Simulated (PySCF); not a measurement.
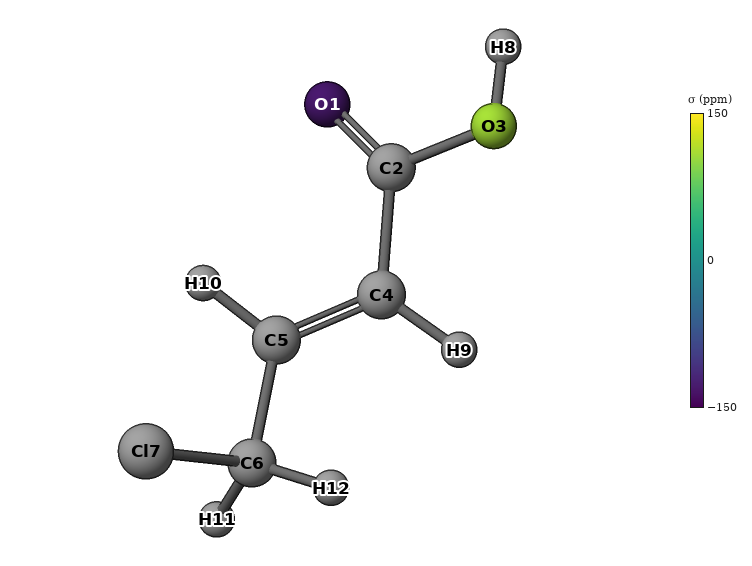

Atoms are coloured by their isotropic NMR shieldings (O only, the others grey). Geometry: a frame of a GFN2-xTB molecular-dynamics simulation, not a minimum. Level of theory: GIAO PBE0/pcSseg-1 NMR shielding, non-relativistic, gas phase (PySCF 2.14.0).

List the isotropic NMR shieldings of the O atoms.

```tsv
atom	σ (ppm)
O1	−128.9
O3	108.9
```

Cost: the PBE0/pcSseg-1 NMR shielding run behind this (12 atoms in its input) took 37 s on one thread (processor not recorded).
